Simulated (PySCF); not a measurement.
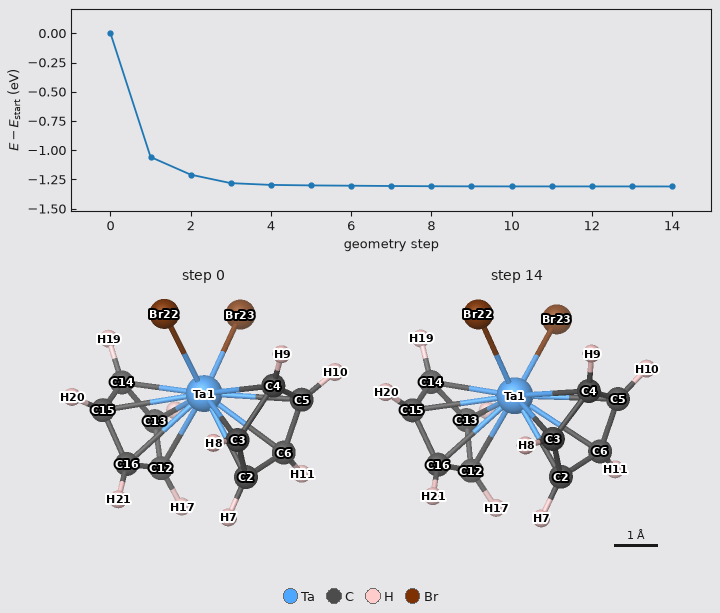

First and last geometry of a relaxation of C10H10Br2Ta (multiplicity 2), with the history of the run. The picture is a ball-and-stick view, seen at a tilt.

The start comes from GFN1-xTB. Its atoms were then displaced at random by about 0.03 Å.

The calculation used PySCF 2.14.0, density-fitted response routines, PBE0-D3(BJ)/def2-SVP geometry optimisation, gas phase. 

Question: Read the history and describe the run.

Answer: The run was cut off at its time limit before the relaxation converged, so the last structure is only a point on the way. The energy falls by 1.310 eV in 14 geometry steps. A Br atom moves most after the best rigid fit: 0.15 Å. By element the largest moves are Br 0.15 Å, C 0.15 Å, H 0.12 Å, Ta 0.08 Å. Near-neighbour distances that change, for instance: C–Ta 2.344 → 2.477 Å, C–C 1.548 → 1.426 Å, C–Ta 2.292 → 2.390 Å, C–Ta 2.371 → 2.456 Å. Bond angles that change, for instance: Ta–C–H 132.2° → 119.2°, Ta–C–H 130.2° → 120.2°, C–C–H 117.8° → 125.8°. The run took 110 min on 1 thread of Intel(R) Xeon(R) Processor @ 2.50GHz (shared host).
